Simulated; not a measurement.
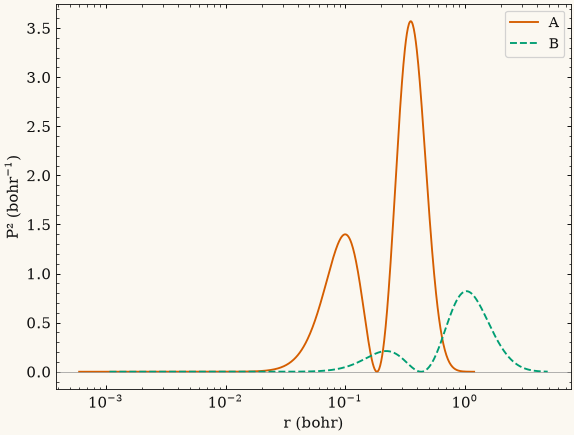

Two nuclei with the same 46 electrons, [Kr] 4d10, were computed: Ag⁺; Po³⁸⁺. Method: non-relativistic Kohn-Sham, LDA (Slater exchange, Perdew-Wang correlation), spin-polarised, spherical densities, point nucleus; computed with the in-house radial solver.

The plot shows P² of the 4d down orbital in both runs.

### Which curve belongs to which run?

A is Po³⁸⁺ (⟨r⟩ = 0.368 bohr, eigenvalue −1846 eV); B is Ag⁺ (⟨r⟩ = 1.38 bohr, eigenvalue −16.2 eV). The larger nuclear charge pulls the orbital in.

Of two timed runs behind this, the shorter took 0.13 s of wall time and the longer 0.16 s, on one thread (processor not recorded).
